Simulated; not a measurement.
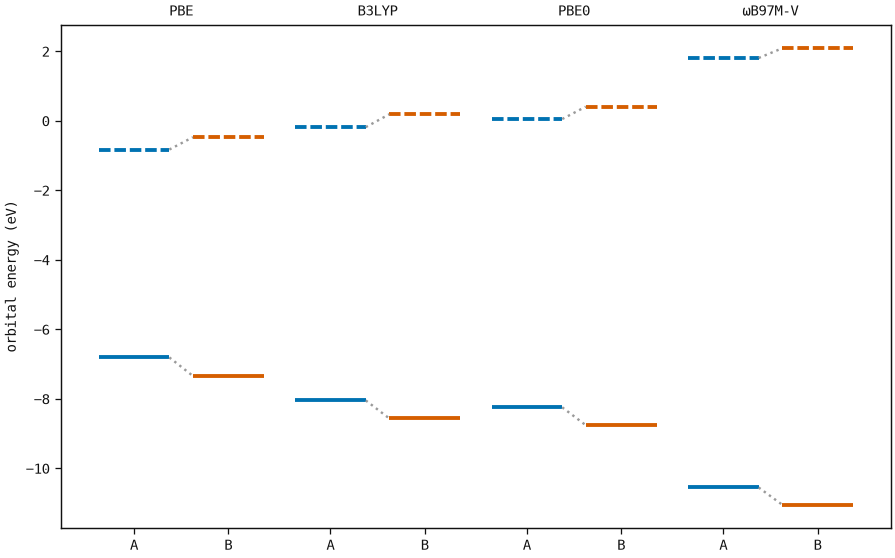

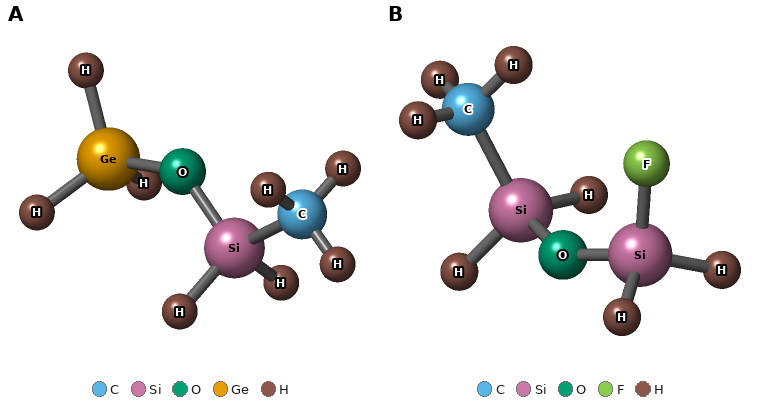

One change: A, CH₈GeOSi (SMILES C[SiH2][O][GeH3]), becomes B, CH₇FOSi₂ (SMILES C[SiH2]O[SiH2]F). GeH₃ on O is replaced by SiH₂F (bound through Si). HOMO (solid) and LUMO (dashed) computed in def2-TZVPP at PBE0-D4/def2-TZVP geometries, both minima by their frequencies, gas phase. Empty levels above zero depend strongly on the basis.

What does the change do to HOMO and LUMO?

Answer. PBE: the HOMO falls by 0.53 eV, the LUMO rises by 0.35 eV, and the separation goes from 5.98 to 6.87 eV. B3LYP: the HOMO falls by 0.52 eV, the LUMO rises by 0.37 eV, and the separation goes from 7.86 to 8.75 eV. PBE0: the HOMO falls by 0.51 eV, the LUMO rises by 0.36 eV, and the separation goes from 8.30 to 9.17 eV. ωB97M-V: the HOMO falls by 0.50 eV, the LUMO rises by 0.28 eV, and the separation goes from 12.36 to 13.13 eV.

Do the functionals agree on the effect?

Answer. They agree on the direction for both levels; the HOMO shift lies between −0.53 and −0.50 eV and the LUMO shift between 0.28 and 0.37 eV, while the separations themselves differ by up to 6.4 eV between functionals.

Caveats: one conformer of each flexible molecule.
